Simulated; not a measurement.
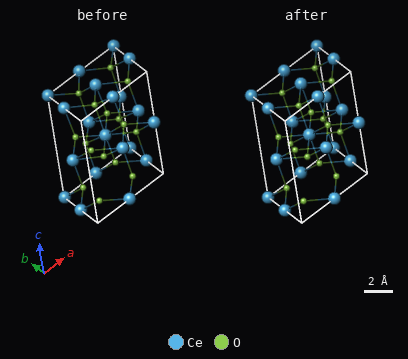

The structure of a crystal of CeO$_{2}$ (a generated structure, set up in P1) before (left) and after (right) a relaxation, at one scale.

The picture is a ball-and-stick view of the cell of the calculation, reduced to other axes, seen slightly off an axis. Lengths and directions refer to the drawn axes.

Computed with DFT r2SCAN, scalar-relativistic, plane waves, PAW.

Input
```yaml
crystal:
  lattice:
    - [0.0, 5.4374468219, -5.4374468219]
    - [5.4374468219, 5.4374468219, 0.0]
    - [5.4374468219, 0.0, -5.4374468219]
  atoms:
    - { symbol: Ce, position: [0.0035470605, -0.0008940181, 0.4898177693] }
    - { symbol: Ce, position: [0.0023721958, 0.500729714, 0.5071135597] }
    - { symbol: Ce, position: [0.5022122952, 0.0067423841, 0.4882326165] }
    - { symbol: Ce, position: [0.4950502789, 0.512129631, 0.4963990914] }
    - { symbol: Ce, position: [-0.0150586492, 0.0102075824, 1.0029868766] }
    - { symbol: Ce, position: [0.0054410799, 0.5071661628, 0.9996328934] }
    - { symbol: Ce, position: [0.5151266101, 0.0105462269, 0.990981392] }
    - { symbol: Ce, position: [0.5051095681, 0.4934698859, 1.0013779823] }
    - { symbol: O, position: [0.3772834288, 0.3721659338, 0.3716438155] }
    - { symbol: O, position: [0.3614261154, 0.8815260446, 0.3816577549] }
    - { symbol: O, position: [0.8801732948, 0.3719442395, 0.3813959746] }
    - { symbol: O, position: [0.8739926811, 0.8806042569, 0.3784135233] }
    - { symbol: O, position: [0.3723400277, 0.370853873, 0.8858540869] }
    - { symbol: O, position: [0.3720824126, 0.8824679179, 0.8731136577] }
    - { symbol: O, position: [0.8812885515, 0.3681928794, 0.877462034] }
    - { symbol: O, position: [0.8732475144, 0.8795044842, 0.8659264191] }
    - { symbol: O, position: [0.1280775544, 0.1214580794, 0.1214043012] }
    - { symbol: O, position: [0.1244042342, 0.6251248817, 0.128100695] }
    - { symbol: O, position: [0.6223447533, 0.1218117643, 0.1275261478] }
    - { symbol: O, position: [0.618235278, 0.6242694495, 0.1364209644] }
    - { symbol: O, position: [0.1296760664, 0.1260128933, 0.619611645] }
    - { symbol: O, position: [0.1220952831, 0.6211090765, 0.633458251] }
    - { symbol: O, position: [0.6264353588, 0.1371300697, 0.6152924198] }
    - { symbol: O, position: [0.6116578722, 0.6317132536, 0.6229316657] }
basis:
  ecutwfc: 500
  xc_grid: 3
kpoints:
  mp_grid: { grid: [2, 2, 2], shift: [0.0, 0.0, 0.0] }
hamiltonian:
  xc: r2scan
scf:
  occupations: { method: gaussian, width: 0.02 }
output:
  forces: true
  stress: false
  eigenvalues: true
relax:
  adjacent_minimum: "off"
  f_tol: 0.03
  max_steps: 25
```

Run as
```bash
dft run input.yaml --threads 8 --pin off --max-ram 14336MiB --backend cpu --events-out ev --progress --plain --runs-dir out
```

What changed between the two?

Answer. After 2 accepted moves (3 points after the start) the energy has fallen by 0.834 eV per cell of the calculation. Largest force component: 2.4 eV/Å at the start, 0.019 eV/Å at the end. 1 step only repeated the SCF at the same geometry. The atom that moves furthest is Ce7 (0.13 Å along [2 −2 1]). Largest moves by element: Ce 0.13 Å, O 0.09 Å. The cell doesn't change. Near-neighbour distances that change, for instance: Ce7–O19 2.232 → 2.355 Å, Ce5–O15 2.250 → 2.361 Å, Ce2–O24 2.456 → 2.354 Å, Ce1–O10 2.249 → 2.349 Å. Among the angles between lasting bonds that change: Ce3–O10–Ce7 103.1° → 109.5°, Ce6–O13–Ce7 115.6° → 109.5°, Ce5–O17–Ce7 115.1° → 109.6°. Within 0.06 Å the space group is P1 at the start and Fm-3m at the end; at a tighter tolerance small leftover displacements or strains of the cell lower it.

Limits of the set-up: 4f states are treated without a Hubbard U.

The r2SCAN relaxation behind this (24 atoms in its input) took 76 s of wall time on 8 threads of Intel Xeon at 2.7 GHz, with a peak memory of 2.9 GiB. The host was shared, so the time is rough. The program was a development build.
